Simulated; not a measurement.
Si$_{19}$O$_{15}$ (interface cell)

Si$_{19}$O$_{15}$ (interface cell), 68 atoms, a = 7.68 Å, b = 7.68 Å, c = 19.87 Å, α = 101.81°, β = 89.90°, γ = 90.00°.

Theory: DFT PBE, scalar-relativistic, plane waves, PAW.

Q: What will maps of the valence pseudo-density and electron localisation function show?

A: Si–Si (2.32 Å): ρ is about 0.6 e/Å³ halfway; the ELF peaks at about 0.95 between the atoms; localised, covalent bonding.
Si–O (1.67 Å): ρ is about 1.1 e/Å³ halfway; the ELF peaks at about 0.85 between the atoms; a shared but strongly polarised pair.
Si–Si (2.36 Å): ρ is about 0.57 e/Å³ halfway; the ELF peaks at about 0.95 between the atoms, as expected for a shared electron pair.
Si–Si (2.38 Å): ρ at the midpoint is about 0.54 e/Å³; the ELF peaks at about 0.95 between the atoms: a covalent bond.

Q: Does the calculation give a band gap?

A: It is gapped, with a Kohn–Sham gap of 1.1 eV on the k-point mesh (the band edges may lie off the mesh, which would make the gap smaller).

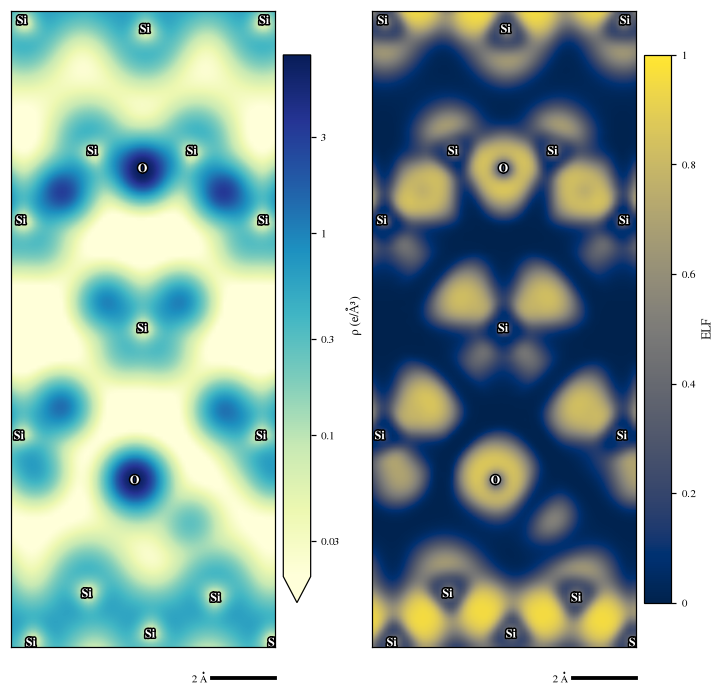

Computed valence pseudo-density and electron localisation function on the (100) plane of the calculation cell, in this order. Atoms just off the plane (O, 0.5 Å away) can leave unmarked features too.

Core electrons are frozen (PAW), and the valence fields are smoothed inside the atomic spheres.

Run time: the PBE single point behind this (68 atoms in its input) took 5.6 min (wall time) on 8 threads of Intel Xeon Platinum 8259CL (Skylake/Cascade Lake), with a peak memory of 8.3 GiB. Launch command: `dft run input.yaml --threads 8 --pin off --max-ram 32768MiB --backend cpu --events-out ev --progress --plain --runs-dir out`. The host was shared with other jobs. The program was a development build.
